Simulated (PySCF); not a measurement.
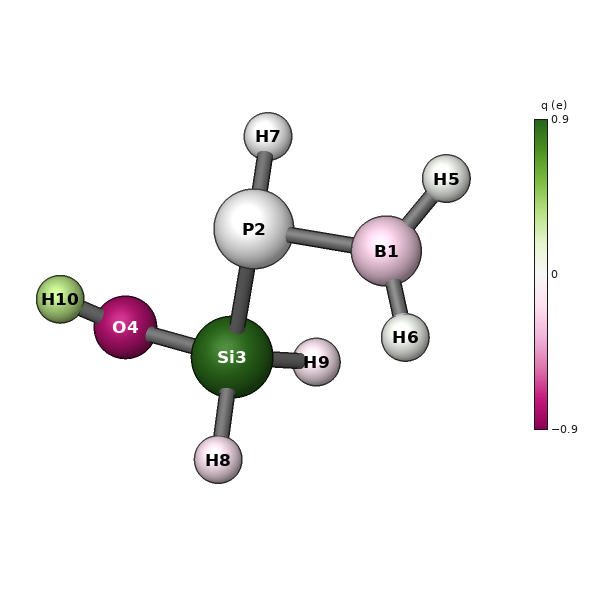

Atoms are coloured by their IAO charges. Computed geometry: GFN2-xTB optimisation. No frequency run is at hand to confirm it as a minimum. Properties computed with PBE0/pcSseg-1, gas phase (PySCF 2.14.0).

**Which atom carries the highest charge (most positive or least negative)?**

Si3 (0.88 e).

**And the lowest?**

O4 (−0.79 e).

Give the IAO charges atom by atom.

| atom | value (e) |
| --- | --- |
| B1 | −0.24 |
| P2 | 0.00 |
| Si3 | 0.88 |
| O4 | −0.79 |
| H5 | 0.03 |
| H6 | 0.03 |
| H7 | 0.00 |
| H8 | −0.15 |
| H9 | −0.13 |
| H10 | 0.37 |

The geometry is semi-empirical. Around B, P, Si such bond lengths and angles can be off by a tenth of an ångström or more and by several degrees, and values that hang on the shape move with them.

Time and hardware: the PBE0/pcSseg-1 NMR shielding run behind this (10 atoms in its input) took 7.8 s (wall time) on one thread of Arm Neoverse V1, with a peak memory of 0.49 GiB. The host was shared with other jobs, which can slow a run.
